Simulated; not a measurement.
## Molecular dynamics of C2H5GeLi (part 1 of 4)

System: C2H5GeLi.
Method: RHF/def2-SVP.

It belongs to a series of runs on one base structure; here: dynamics from the highest image of the converged band. Figures and captions count atoms from 1; the log counts them from 0 in places.

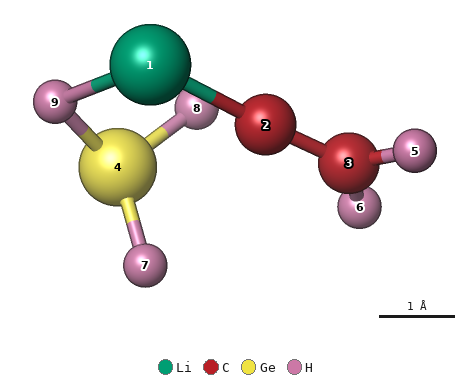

Figure 1. The input geometry (ball-and-stick view, seen at a tilt; atoms are numbered from 1 in the order of the input). Sticks mark near contacts.

Input file:
```yaml
crystal:
  periodic: [false, false, false]
  atoms:
    - { symbol: Li, position_ang: [-1.612369, 1.385954, -0.344964] }
    - { symbol: C, position_ang: [0.201813, 0.754532, -0.48413] }
    - { symbol: C, position_ang: [1.468933, 0.444928, -0.625325] }
    - { symbol: Ge, position_ang: [-1.094036, -1.066985, 0.849352] }
    - { symbol: H, position_ang: [2.099681, 1.161202, -1.153389] }
    - { symbol: H, position_ang: [1.965747, -0.45219, -0.269988] }
    - { symbol: H, position_ang: [-0.167562, -0.433119, 1.875562] }
    - { symbol: H, position_ang: [-0.513094, -1.623104, -0.437678] }
    - { symbol: H, position_ang: [-2.349113, -0.171228, 0.59057] }
basis:
  gaussian: { orbitals: def2-SVP }
hamiltonian:
  xc: hf
md:
  timestep: 0.5
  n_steps: 200
  ensemble: nve
  temperature: 100.0
  initial_velocities: maxwell_boltzmann
  seed: 10400
```

Machine: 2 threads of Arm Neoverse V2, 24 GiB of memory available, shared host.

Run as:
```bash
dft run input.yaml --threads 2 --pin off --max-ram 3072MiB --backend cpu --events-out ev --progress --plain --runs-dir out
```

The program's output:
```
Engine: dft, aarch64-unknown-linux-gnu
Functional definition: HF
  exchange = exact_x
  correlation = 0
1093 factors; integrals over basis functions are off by at most 3.4e-4 eV
mean field evaluation 1: about -58798.0915 eV, gradient 3.6e1 eV
mean field evaluation 2: about -58798.1780 eV, gradient 3.5e1 eV
mean field evaluation 4: about -58802.8768 eV, gradient 3.8e0 eV
mean field evaluation 8: about -58802.9908 eV, gradient 7.8e-1 eV
mean field evaluation 16: about -58775.2523 eV, gradient 4.0e1 eV
mean field evaluation 32: about -58793.6970 eV, gradient 6.1e0 eV
mean field -58802.99907145 eV, -2160.9703577716 hartree, gradient 1.5e-5 eV, S^2 0.000000; 0 other end points of the search recorded, 0 dependent functions left out
the calculation of the forces begins
reference -58802.99907145 eV, -2160.9703577716 hartree; 26, 26 occupied and 68, 68 virtual orbitals, 1093 factors
md step     0: t =     0.00 fs  T =   100.0 K  F+E_penalty+E_count = -58802.99907145 eV  E_kin = 0.090482 eV  conserved = -58802.90858946 eV  (67 SCF iters)
these checks for a lower state are left out or cut short: starts, cluster_reference, orbital_swaps, neighbouring_geometries, increment
1093 factors; integrals over basis functions are off by at most 3.5e-4 eV
mean field -58802.99671395 eV, -2160.9702711351 hartree, gradient 1.9e-5 eV, S^2 0.000000; 0 other end points of the search recorded, 0 dependent functions left out
the calculation of the forces begins
reference -58802.99671395 eV, -2160.9702711351 hartree; 26, 26 occupied and 68, 68 virtual orbitals, 1093 factors
md step     1: t =     0.50 fs  T =    97.4 K  F+E_penalty+E_count = -58802.99671395 eV  E_kin = 0.088174 eV  conserved = -58802.90853966 eV  (31 SCF iters)
[... from here on the SCF iterations and repeated set-up lines of each step are left out, up to the last step ...]
md step     2: t =     1.00 fs  T =    90.7 K  F+E_penalty+E_count = -58802.99044447 eV  E_kin = 0.082029 eV  conserved = -58802.90841506 eV  (31 SCF iters)
md step     3: t =     1.50 fs  T =    81.7 K  F+E_penalty+E_count = -58802.98220313 eV  E_kin = 0.073943 eV  conserved = -58802.90826026 eV  (32 SCF iters)
md step     4: t =     2.00 fs  T =    73.3 K  F+E_penalty+E_count = -58802.97440823 eV  E_kin = 0.066279 eV  conserved = -58802.90812883 eV  (32 SCF iters)
md step     5: t =     2.50 fs  T =    67.5 K  F+E_penalty+E_count = -58802.96911554 eV  E_kin = 0.061051 eV  conserved = -58802.90806477 eV  (31 SCF iters)
md step     6: t =     3.00 fs  T =    65.5 K  F+E_penalty+E_count = -58802.96733057 eV  E_kin = 0.059244 eV  conserved = -58802.90808633 eV  (30 SCF iters)
md step     7: t =     3.50 fs  T =    66.9 K  F+E_penalty+E_count = -58802.96872168 eV  E_kin = 0.060541 eV  conserved = -58802.90818019 eV  (31 SCF iters)
md step     8: t =     4.00 fs  T =    70.2 K  F+E_penalty+E_count = -58802.97182562 eV  E_kin = 0.063518 eV  conserved = -58802.90830811 eV  (31 SCF iters)
md step     9: t =     4.50 fs  T =    73.2 K  F+E_penalty+E_count = -58802.97464516 eV  E_kin = 0.066223 eV  conserved = -58802.90842194 eV  (30 SCF iters)
md step    10: t =     5.00 fs  T =    74.0 K  F+E_penalty+E_count = -58802.97540555 eV  E_kin = 0.066925 eV  conserved = -58802.90848023 eV  (29 SCF iters)
md step    11: t =     5.50 fs  T =    71.6 K  F+E_penalty+E_count = -58802.97320683 eV  E_kin = 0.064745 eV  conserved = -58802.90846142 eV  (31 SCF iters)
md step    12: t =     6.00 fs  T =    66.3 K  F+E_penalty+E_count = -58802.96835837 eV  E_kin = 0.059986 eV  conserved = -58802.90837192 eV  (30 SCF iters)
md step    13: t =     6.50 fs  T =    59.7 K  F+E_penalty+E_count = -58802.96227014 eV  E_kin = 0.054024 eV  conserved = -58802.90824642 eV  (31 SCF iters)
md step    14: t =     7.00 fs  T =    53.9 K  F+E_penalty+E_count = -58802.95690413 eV  E_kin = 0.048767 eV  conserved = -58802.90813713 eV  (30 SCF iters)
md step    15: t =     7.50 fs  T =    50.7 K  F+E_penalty+E_count = -58802.95396080 eV  E_kin = 0.045868 eV  conserved = -58802.90809243 eV  (31 SCF iters)
md step    16: t =     8.00 fs  T =    50.8 K  F+E_penalty+E_count = -58802.95413237 eV  E_kin = 0.045999 eV  conserved = -58802.90813373 eV  (30 SCF iters)
md step    17: t =     8.50 fs  T =    53.6 K  F+E_penalty+E_count = -58802.95677512 eV  E_kin = 0.048531 eV  conserved = -58802.90824405 eV  (31 SCF iters)
md step    18: t =     9.00 fs  T =    57.2 K  F+E_penalty+E_count = -58802.96017057 eV  E_kin = 0.051794 eV  conserved = -58802.90837645 eV  (31 SCF iters)
md step    19: t =     9.50 fs  T =    59.4 K  F+E_penalty+E_count = -58802.96224995 eV  E_kin = 0.053774 eV  conserved = -58802.90847638 eV  (31 SCF iters)
md step    20: t =    10.00 fs  T =    58.5 K  F+E_penalty+E_count = -58802.96144255 eV  E_kin = 0.052938 eV  conserved = -58802.90850459 eV  (31 SCF iters)
md step    21: t =    10.50 fs  T =    54.0 K  F+E_penalty+E_count = -58802.95729447 eV  E_kin = 0.048844 eV  conserved = -58802.90845022 eV  (31 SCF iters)
md step    22: t =    11.00 fs  T =    46.8 K  F+E_penalty+E_count = -58802.95064658 eV  E_kin = 0.042314 eV  conserved = -58802.90833212 eV  (31 SCF iters)
md step    23: t =    11.50 fs  T =    38.8 K  F+E_penalty+E_count = -58802.94334127 eV  E_kin = 0.035150 eV  conserved = -58802.90819142 eV  (30 SCF iters)
md step    24: t =    12.00 fs  T =    32.6 K  F+E_penalty+E_count = -58802.93757480 eV  E_kin = 0.029497 eV  conserved = -58802.90807829 eV  (30 SCF iters)
md step    25: t =    12.50 fs  T =    29.9 K  F+E_penalty+E_count = -58802.93511370 eV  E_kin = 0.027080 eV  conserved = -58802.90803373 eV  (30 SCF iters)
md step    26: t =    13.00 fs  T =    31.6 K  F+E_penalty+E_count = -58802.93665204 eV  E_kin = 0.028577 eV  conserved = -58802.90807456 eV  (30 SCF iters)
md step    27: t =    13.50 fs  T =    36.9 K  F+E_penalty+E_count = -58802.94154985 eV  E_kin = 0.033364 eV  conserved = -58802.90818627 eV  (30 SCF iters)
md step    28: t =    14.00 fs  T =    43.9 K  F+E_penalty+E_count = -58802.94805967 eV  E_kin = 0.039731 eV  conserved = -58802.90832857 eV  (30 SCF iters)
md step    29: t =    14.50 fs  T =    50.3 K  F+E_penalty+E_count = -58802.95395721 eV  E_kin = 0.045507 eV  conserved = -58802.90845056 eV  (31 SCF iters)
md step    30: t =    15.00 fs  T =    54.0 K  F+E_penalty+E_count = -58802.95734087 eV  E_kin = 0.048833 eV  conserved = -58802.90850820 eV  (31 SCF iters)
md step    31: t =    15.50 fs  T =    54.0 K  F+E_penalty+E_count = -58802.95731989 eV  E_kin = 0.048840 eV  conserved = -58802.90847996 eV  (31 SCF iters)
md step    32: t =    16.00 fs  T =    50.8 K  F+E_penalty+E_count = -58802.95435043 eV  E_kin = 0.045976 eV  conserved = -58802.90837467 eV  (31 SCF iters)
md step    33: t =    16.50 fs  T =    46.3 K  F+E_penalty+E_count = -58802.95008848 eV  E_kin = 0.041857 eV  conserved = -58802.90823161 eV  (31 SCF iters)
md step    34: t =    17.00 fs  T =    42.7 K  F+E_penalty+E_count = -58802.94677115 eV  E_kin = 0.038663 eV  conserved = -58802.90810767 eV  (32 SCF iters)
md step    35: t =    17.50 fs  T =    42.3 K  F+E_penalty+E_count = -58802.94632879 eV  E_kin = 0.038274 eV  conserved = -58802.90805482 eV  (32 SCF iters)
md step    36: t =    18.00 fs  T =    45.9 K  F+E_penalty+E_count = -58802.94958357 eV  E_kin = 0.041488 eV  conserved = -58802.90809569 eV  (31 SCF iters)
md step    37: t =    18.50 fs  T =    52.7 K  F+E_penalty+E_count = -58802.95590152 eV  E_kin = 0.047689 eV  conserved = -58802.90821255 eV  (31 SCF iters)
md step    38: t =    19.00 fs  T =    60.9 K  F+E_penalty+E_count = -58802.96346474 eV  E_kin = 0.055108 eV  conserved = -58802.90835649 eV  (31 SCF iters)
md step    39: t =    19.50 fs  T =    68.0 K  F+E_penalty+E_count = -58802.97002555 eV  E_kin = 0.061555 eV  conserved = -58802.90847058 eV  (30 SCF iters)
md step    40: t =    20.00 fs  T =    72.1 K  F+E_penalty+E_count = -58802.97379277 eV  E_kin = 0.065280 eV  conserved = -58802.90851310 eV  (31 SCF iters)
md step    41: t =    20.50 fs  T =    72.5 K  F+E_penalty+E_count = -58802.97409170 eV  E_kin = 0.065622 eV  conserved = -58802.90847012 eV  (30 SCF iters)
md step    42: t =    21.00 fs  T =    69.9 K  F+E_penalty+E_count = -58802.97158898 eV  E_kin = 0.063231 eV  conserved = -58802.90835764 eV  (57 SCF iters)
md step    43: t =    21.50 fs  T =    66.1 K  F+E_penalty+E_count = -58802.96804687 eV  E_kin = 0.059833 eV  conserved = -58802.90821437 eV  (30 SCF iters)
md step    44: t =    22.00 fs  T =    63.7 K  F+E_penalty+E_count = -58802.96571249 eV  E_kin = 0.057623 eV  conserved = -58802.90808968 eV  (32 SCF iters)
md step    45: t =    22.50 fs  T =    64.7 K  F+E_penalty+E_count = -58802.96654121 eV  E_kin = 0.058514 eV  conserved = -58802.90802713 eV  (33 SCF iters)
md step    46: t =    23.00 fs  T =    70.1 K  F+E_penalty+E_count = -58802.97151551 eV  E_kin = 0.063467 eV  conserved = -58802.90804833 eV  (31 SCF iters)
md step    47: t =    23.50 fs  T =    79.8 K  F+E_penalty+E_count = -58802.98031037 eV  E_kin = 0.072167 eV  conserved = -58802.90814385 eV  (30 SCF iters)
md step    48: t =    24.00 fs  T =    91.9 K  F+E_penalty+E_count = -58802.99144394 eV  E_kin = 0.083168 eV  conserved = -58802.90827598 eV  (32 SCF iters)
md step    49: t =    24.50 fs  T =   104.4 K  F+E_penalty+E_count = -58803.00286771 eV  E_kin = 0.094475 eV  conserved = -58802.90839313 eV  (32 SCF iters)
md step    50: t =    25.00 fs  T =   115.3 K  F+E_penalty+E_count = -58803.01277678 eV  E_kin = 0.104328 eV  conserved = -58802.90844838 eV  (31 SCF iters)
md step    51: t =    25.50 fs  T =   123.7 K  F+E_penalty+E_count = -58803.02034027 eV  E_kin = 0.111922 eV  conserved = -58802.90841778 eV  (32 SCF iters)
md step    52: t =    26.00 fs  T =   130.1 K  F+E_penalty+E_count = -58803.02606936 eV  E_kin = 0.117758 eV  conserved = -58802.90831115 eV  (32 SCF iters)
md step    53: t =    26.50 fs  T =   136.5 K  F+E_penalty+E_count = -58803.03165277 eV  E_kin = 0.123481 eV  conserved = -58802.90817210 eV  (32 SCF iters)
md step    54: t =    27.00 fs  T =   145.0 K  F+E_penalty+E_count = -58803.03927458 eV  E_kin = 0.131213 eV  conserved = -58802.90806168 eV  (31 SCF iters)
md step    55: t =    27.50 fs  T =   157.6 K  F+E_penalty+E_count = -58803.05066788 eV  E_kin = 0.142637 eV  conserved = -58802.90803121 eV  (31 SCF iters)
md step    56: t =    28.00 fs  T =   174.9 K  F+E_penalty+E_count = -58803.06632628 eV  E_kin = 0.158230 eV  conserved = -58802.90809661 eV  (33 SCF iters)
md step    57: t =    28.50 fs  T =   195.7 K  F+E_penalty+E_count = -58803.08525988 eV  E_kin = 0.177029 eV  conserved = -58802.90823047 eV  (32 SCF iters)
md step    58: t =    29.00 fs  T =   217.8 K  F+E_penalty+E_count = -58803.10541083 eV  E_kin = 0.197033 eV  conserved = -58802.90837778 eV  (32 SCF iters)
md step    59: t =    29.50 fs  T =   238.7 K  F+E_penalty+E_count = -58803.12450072 eV  E_kin = 0.216018 eV  conserved = -58802.90848316 eV  (32 SCF iters)
md step    60: t =    30.00 fs  T =   256.8 K  F+E_penalty+E_count = -58803.14090223 eV  E_kin = 0.232391 eV  conserved = -58802.90851169 eV  (32 SCF iters)
md step    61: t =    30.50 fs  T =   271.6 K  F+E_penalty+E_count = -58803.15419466 eV  E_kin = 0.245735 eV  conserved = -58802.90845949 eV  (31 SCF iters)
md step    62: t =    31.00 fs  T =   283.9 K  F+E_penalty+E_count = -58803.16524345 eV  E_kin = 0.256895 eV  conserved = -58802.90834867 eV  (31 SCF iters)
md step    63: t =    31.50 fs  T =   295.8 K  F+E_penalty+E_count = -58803.17583893 eV  E_kin = 0.267616 eV  conserved = -58802.90822272 eV  (34 SCF iters)
md step    64: t =    32.00 fs  T =   309.3 K  F+E_penalty+E_count = -58803.18801710 eV  E_kin = 0.279886 eV  conserved = -58802.90813122 eV  (34 SCF iters)
md step    65: t =    32.50 fs  T =   326.2 K  F+E_penalty+E_count = -58803.20328161 eV  E_kin = 0.295168 eV  conserved = -58802.90811359 eV  (33 SCF iters)
md step    66: t =    33.00 fs  T =   346.8 K  F+E_penalty+E_count = -58803.22198463 eV  E_kin = 0.313800 eV  conserved = -58802.90818450 eV  (32 SCF iters)
md step    67: t =    33.50 fs  T =   370.0 K  F+E_penalty+E_count = -58803.24310830 eV  E_kin = 0.334784 eV  conserved = -58802.90832388 eV  (31 SCF iters)
md step    68: t =    34.00 fs  T =   393.6 K  F+E_penalty+E_count = -58803.26457897 eV  E_kin = 0.356096 eV  conserved = -58802.90848274 eV  (32 SCF iters)
md step    69: t =    34.50 fs  T =   414.9 K  F+E_penalty+E_count = -58803.28403507 eV  E_kin = 0.375436 eV  conserved = -58802.90859955 eV  (38 SCF iters)
md step    70: t =    35.00 fs  T =   432.3 K  F+E_penalty+E_count = -58803.29978416 eV  E_kin = 0.391161 eV  conserved = -58802.90862347 eV  (38 SCF iters)
md step    71: t =    35.50 fs  T =   445.4 K  F+E_penalty+E_count = -58803.31158440 eV  E_kin = 0.403049 eV  conserved = -58802.90853563 eV  (38 SCF iters)
md step    72: t =    36.00 fs  T =   456.0 K  F+E_penalty+E_count = -58803.32092189 eV  E_kin = 0.412562 eV  conserved = -58802.90835993 eV  (38 SCF iters)
md step    73: t =    36.50 fs  T =   466.9 K  F+E_penalty+E_count = -58803.33062463 eV  E_kin = 0.422468 eV  conserved = -58802.90815710 eV  (37 SCF iters)
md step    74: t =    37.00 fs  T =   481.8 K  F+E_penalty+E_count = -58803.34392540 eV  E_kin = 0.435929 eV  conserved = -58802.90799610 eV  (38 SCF iters)
md step    75: t =    37.50 fs  T =   503.4 K  F+E_penalty+E_count = -58803.36338508 eV  E_kin = 0.455462 eV  conserved = -58802.90792356 eV  (37 SCF iters)
md step    76: t =    38.00 fs  T =   533.0 K  F+E_penalty+E_count = -58803.39018310 eV  E_kin = 0.482244 eV  conserved = -58802.90793908 eV  (37 SCF iters)
md step    77: t =    38.50 fs  T =   570.4 K  F+E_penalty+E_count = -58803.42411833 eV  E_kin = 0.516118 eV  conserved = -58802.90800033 eV  (39 SCF iters)
md step    78: t =    39.00 fs  T =   614.7 K  F+E_penalty+E_count = -58803.46425215 eV  E_kin = 0.556201 eV  conserved = -58802.90805074 eV  (36 SCF iters)
md step    79: t =    39.50 fs  T =   665.0 K  F+E_penalty+E_count = -58803.50979298 eV  E_kin = 0.601745 eV  conserved = -58802.90804796 eV  (36 SCF iters)
md step    80: t =    40.00 fs  T =   721.5 K  F+E_penalty+E_count = -58803.56077502 eV  E_kin = 0.652792 eV  conserved = -58802.90798332 eV  (36 SCF iters)
md step    81: t =    40.50 fs  T =   785.1 K  F+E_penalty+E_count = -58803.61824628 eV  E_kin = 0.710366 eV  conserved = -58802.90788025 eV  (36 SCF iters)
md step    82: t =    41.00 fs  T =   857.8 K  F+E_penalty+E_count = -58803.68392589 eV  E_kin = 0.776130 eV  conserved = -58802.90779575 eV  (36 SCF iters)
md step    83: t =    41.50 fs  T =   941.1 K  F+E_penalty+E_count = -58803.75937795 eV  E_kin = 0.851566 eV  conserved = -58802.90781211 eV  (35 SCF iters)
md step    84: t =    42.00 fs  T =  1035.3 K  F+E_penalty+E_count = -58803.84481381 eV  E_kin = 0.936781 eV  conserved = -58802.90803240 eV  (35 SCF iters)
md step    85: t =    42.50 fs  T =  1137.3 K  F+E_penalty+E_count = -58803.93762814 eV  E_kin = 1.029056 eV  conserved = -58802.90857222 eV  (35 SCF iters)
md step    86: t =    43.00 fs  T =  1239.2 K  F+E_penalty+E_count = -58804.03082945 eV  E_kin = 1.121285 eV  conserved = -58802.90954485 eV  (33 SCF iters)
md step    87: t =    43.50 fs  T =  1327.0 K  F+E_penalty+E_count = -58804.11167112 eV  E_kin = 1.200659 eV  conserved = -58802.91101178 eV  (34 SCF iters)
md step    88: t =    44.00 fs  T =  1379.8 K  F+E_penalty+E_count = -58804.16128770 eV  E_kin = 1.248435 eV  conserved = -58802.91285304 eV  (33 SCF iters)
md step    89: t =    44.50 fs  T =  1373.5 K  F+E_penalty+E_count = -58804.15729296 eV  E_kin = 1.242777 eV  conserved = -58802.91451561 eV  (33 SCF iters)
md step    90: t =    45.00 fs  T =  1290.8 K  F+E_penalty+E_count = -58804.08277822 eV  E_kin = 1.167986 eV  conserved = -58802.91479228 eV  (34 SCF iters)
md step    91: t =    45.50 fs  T =  1140.0 K  F+E_penalty+E_count = -58803.94382876 eV  E_kin = 1.031533 eV  conserved = -58802.91229571 eV  (34 SCF iters)
md step    92: t =    46.00 fs  T =   972.2 K  F+E_penalty+E_count = -58803.78700499 eV  E_kin = 0.879693 eV  conserved = -58802.90731248 eV  (35 SCF iters)
md step    93: t =    46.50 fs  T =   870.3 K  F+E_penalty+E_count = -58803.69076493 eV  E_kin = 0.787427 eV  conserved = -58802.90333818 eV  (35 SCF iters)
md step    94: t =    47.00 fs  T =   895.1 K  F+E_penalty+E_count = -58803.71410245 eV  E_kin = 0.809918 eV  conserved = -58802.90418437 eV  (36 SCF iters)
md step    95: t =    47.50 fs  T =  1034.0 K  F+E_penalty+E_count = -58803.84455833 eV  E_kin = 0.935604 eV  conserved = -58802.90895432 eV  (36 SCF iters)
md step    96: t =    48.00 fs  T =  1212.3 K  F+E_penalty+E_count = -58804.01025417 eV  E_kin = 1.096914 eV  conserved = -58802.91334055 eV  (36 SCF iters)
md step    97: t =    48.50 fs  T =  1353.6 K  F+E_penalty+E_count = -58804.13966946 eV  E_kin = 1.224792 eV  conserved = -58802.91487727 eV  (36 SCF iters)
md step    98: t =    49.00 fs  T =  1421.2 K  F+E_penalty+E_count = -58804.20000995 eV  E_kin = 1.285924 eV  conserved = -58802.91408589 eV  (36 SCF iters)
md step    99: t =    49.50 fs  T =  1416.3 K  F+E_penalty+E_count = -58804.19392561 eV  E_kin = 1.281519 eV  conserved = -58802.91240663 eV  (36 SCF iters)
md step   100: t =    50.00 fs  T =  1358.7 K  F+E_penalty+E_count = -58804.14020034 eV  E_kin = 1.229408 eV  conserved = -58802.91079192 eV  (49 SCF iters)
md step   101: t =    50.50 fs  T =  1270.7 K  F+E_penalty+E_count = -58804.05933879 eV  E_kin = 1.149762 eV  conserved = -58802.90957666 eV  (37 SCF iters)
md step   102: t =    51.00 fs  T =  1170.3 K  F+E_penalty+E_count = -58803.96765100 eV  E_kin = 1.058882 eV  conserved = -58802.90876943 eV  (38 SCF iters)
md step   103: t =    51.50 fs  T =  1069.9 K  F+E_penalty+E_count = -58803.87633438 eV  E_kin = 0.968051 eV  conserved = -58802.90828340 eV  (37 SCF iters)
md step   104: t =    52.00 fs  T =   977.2 K  F+E_penalty+E_count = -58803.79226389 eV  E_kin = 0.884228 eV  conserved = -58802.90803626 eV  (38 SCF iters)
md step   105: t =    52.50 fs  T =   896.3 K  F+E_penalty+E_count = -58803.71894803 eV  E_kin = 0.810981 eV  conserved = -58802.90796685 eV  (37 SCF iters)
md step   106: t =    53.00 fs  T =   828.1 K  F+E_penalty+E_count = -58803.65730866 eV  E_kin = 0.749286 eV  conserved = -58802.90802264 eV  (38 SCF iters)
```

Cost: the run behind this (9 atoms in its input) took 3.2 min (wall time) on 2 threads of Arm Neoverse V2. The machine was shared, and the program was a development build.
